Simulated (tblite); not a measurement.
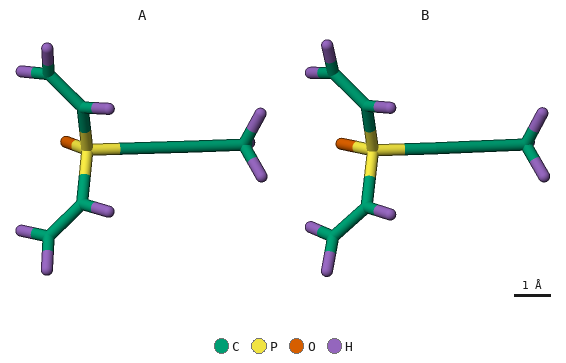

Two geometries of C7H9OP, drawn at one scale. One is the start of a relaxation, the other its converged end. The picture is a stick view, seen at a tilt.

Method: GFN2-xTB geometry optimisation, gas phase (tblite). 

**Which of the two is the end point?**

Structure B is the relaxed one. After 71 geometry steps the energy has fallen by 0.535 eV. The O atom moves most after the best rigid fit: 0.39 Å. By element the largest moves are O 0.39 Å, H 0.26 Å, C 0.14 Å, P 0.12 Å. Near-neighbour distances that change, for instance: C–P 1.750 → 1.815 Å, O–P 1.520 → 1.465 Å, C–P 1.821 → 1.773 Å, C–C 1.467 → 1.443 Å. Bond angles that change, for instance: O–P–C 101.3° → 115.1°, C–P–O 122.6° → 114.9°, C–C–P 125.0° → 118.6°. Cost: 0.56 s on 1 thread of Arm Neoverse V1, on a shared host.
